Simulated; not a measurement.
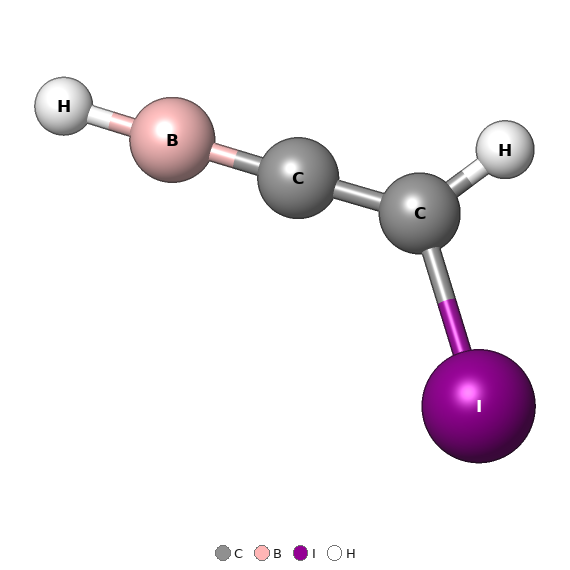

> Give the formula.

C2H2BI, 6 atoms: 2 carbon, 2 hydrogen, 1 boron and 1 iodine.

> How many sets of symmetry-equivalent atoms are there?

6: 1 C, 1 C, 1 B, 1 I, 1 H, 1 H.

> Which point group does it belong to?

Cs.

> Count the bonded pairs by element.

1 C–C, 1 B–H, 1 C–B, 1 C–I, 1 C–H. Sticks follow a distance rule.

The parts below concern this one geometry. Atoms keep their numbers from picture to picture. The computed structure is the end point of a PBE0-D4/def2-TZVP optimisation. No frequency run is at hand to confirm it as a minimum.

Shape

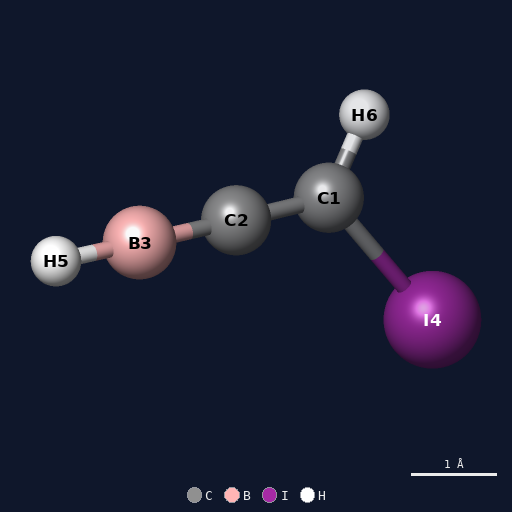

The atoms are numbered. No frequency run is at hand to confirm it as a minimum.

> What is the geometry at B3?

B3 has 2 neighbours (C2 at 1.36, H5 at 1.17 Å); the arrangement is linear.

> What is the geometry at C2?

C2 has 2 neighbours (C1 at 1.30, B3 at 1.36 Å); the arrangement is linear.

> Describe the coordination of atom 1.

C1 has 3 neighbours (C2 at 1.30, I4 at 2.11, H6 at 1.09 Å); the arrangement is trigonal planar.

Electronic properties

No frequency run is at hand to confirm it as a minimum. Method: RKS PBE0-D4/def2-TZVPP, core potentials on I.

Predict the main results.

- HOMO energy (Kohn–Sham orbital): −6.71 eV
- LUMO energy (Kohn–Sham orbital): −2.95 eV
- HOMO–LUMO gap: 3.76 eV

Charges

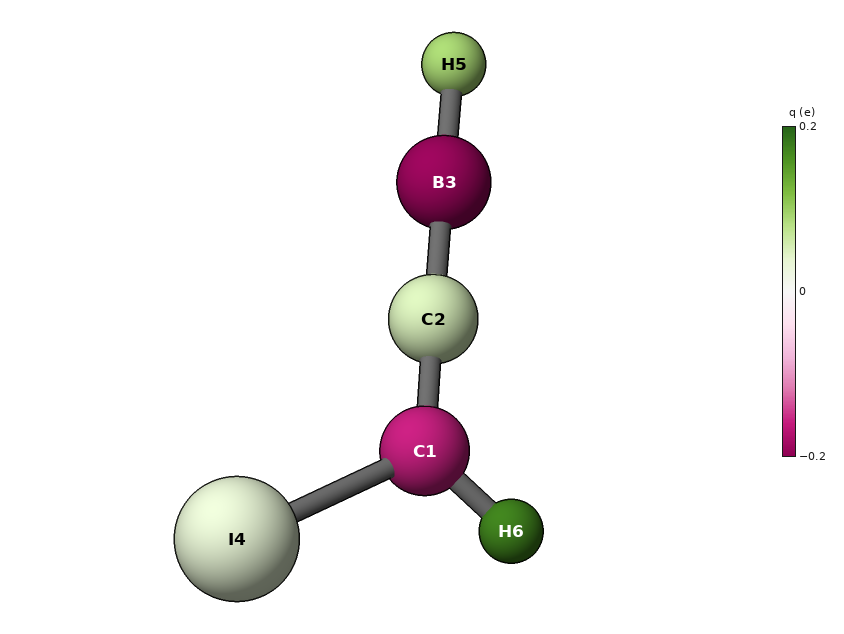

Atoms are coloured by their Mulliken charges. No frequency run is at hand to confirm it as a minimum. Method: RKS PBE0-D4/def2-TZVP, core potentials on I.

List the Mulliken charges.

| atom | value (e) |
| --- | --- |
| C1 | −0.16 |
| C2 | 0.05 |
| B3 | −0.19 |
| I4 | 0.03 |
| H5 | 0.09 |
| H6 | 0.17 |

Dipole moment

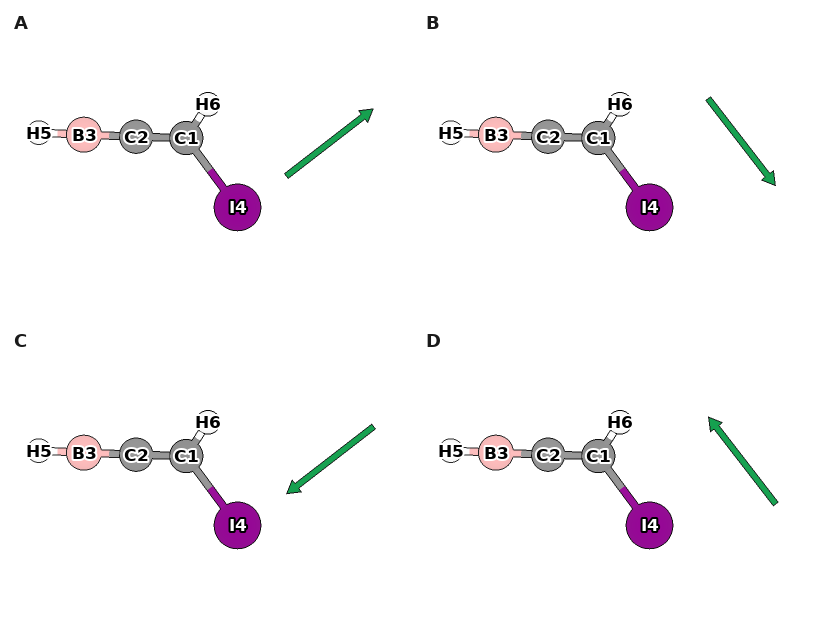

The same molecule four times, each with an arrow. No frequency run is at hand to confirm it as a minimum. Level of theory: RKS PBE0-D4/def2-TZVP, core potentials on I.

> Which arrow points along the dipole moment, from the negative to the positive end?

D. The dipole moment is 0.88 D; it points from the side of I4 to the side of H5 (the outermost atoms at the two ends).

Mulliken values depend strongly on the basis set and can even reverse the polarity of a bond.

Wall time of the runs with 6 atoms in the input: PBE0-D4/def2-TZVPP, 3.2 s; PBE0-D4/def2-TZVP, 26 s. They ran on 2 threads of Arm Neoverse V1. Launch command: `dft run in.yaml --threads 2 --pin off --events-out ev --progress --plain --max-ram 4352MiB`. The times give a sense of scale, and aren't a controlled comparison. The hosts were shared with other jobs. The program was a development build.
